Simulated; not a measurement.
InAs wire along [110], 6 atoms a period, H-terminated: electronic bands.

Level of theory: DFT r2SCAN, plane waves, PAW; bands of a perfect wire at the PBE geometry; PAW set soft_1. Settings: cutoff 500 eV, 1×1×14 k-mesh, Fermi-Dirac occupations, smearing width 0.05 eV, PAW set soft 1.

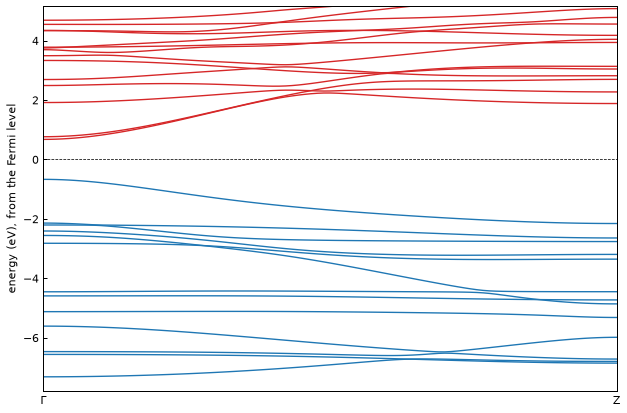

Electronic bands along the path; lines of filled and empty bands in two colours.

Q: What are the main numbers here, and why do they look so?

The 92 valence electrons fill 46 bands exactly, which allows a gap. The path shows a direct gap of 1.34 eV (valence top at Γ, conduction bottom at Γ).

Electronic bands along the path, in eV, zero at the Fermi level:

```csv
point,band 43,band 44,band 45,band 46,band 47,band 48,band 49,band 50
Γ,-2.41,-2.20,-2.14,-0.67,0.68,0.76,1.92,2.49
Z,-3.19,-2.76,-2.64,-2.16,1.88,2.27,2.70,2.82
```

The run (SCF and bands, r2SCAN, In3As3H8, 14 atoms, k-mesh 1×1×14, cutoff 500 eV) took 2 min on 4 threads of Arm Neoverse V2, shared host.

[Logs are printed without paths, hosts, clocks, repeated set-up lines and the standing remarks that a program may print on its own settings, such as how far it seeks lower states.]

[Hosts, paths, dates, database ids (printed as entryN), source tags and the programs' standing remarks are cut or masked in the printed files.]
